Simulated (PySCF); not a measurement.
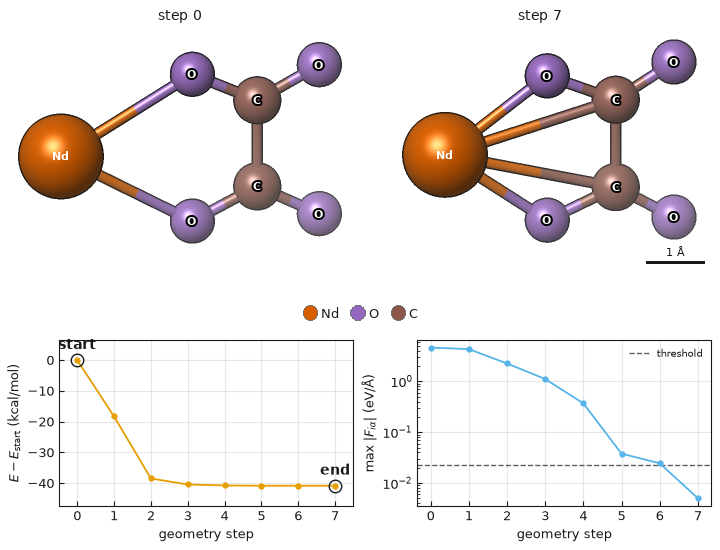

First and last geometry of a relaxation of NdC2O4, with the history of the run. Style: ball-and-stick. Shown at a tilt.

Computed with PySCF, RKS PBE0, Nd lcecp-0-SVP with ECP50, O def2-SVP, C def2-SVP; non-relativistic Hamiltonian with scalar-relativistic core potentials; density fitting. Settings: symmetry kept (C2v).

What do the curves and the structures tell?

It converged. The atom that moves furthest after the best rigid fit is the Nd atom (0.43 Å). By element the largest moves are Nd 0.43 Å, O 0.11 Å, C 0.03 Å. Among the contacts that change: Nd–O 2.683 → 2.234 Å, C–Nd 3.566 → 3.127 Å, C–O 1.275 → 1.319 Å, C–O 1.239 → 1.201 Å. Bond angles that change, for instance: O–Nd–O 59.4° → 71.6°, Nd–O–C 124.7° → 121.1°, C–C–O 117.4° → 120.8°. After 7 geometry steps the energy has fallen by 40.8 kcal/mol. Largest force component: 4.6 eV/Å at the start, 0.005 eV/Å at the end. The run took 38 s on 2 threads of Arm Neoverse V2 (shared host), peak memory 0.9 GiB.
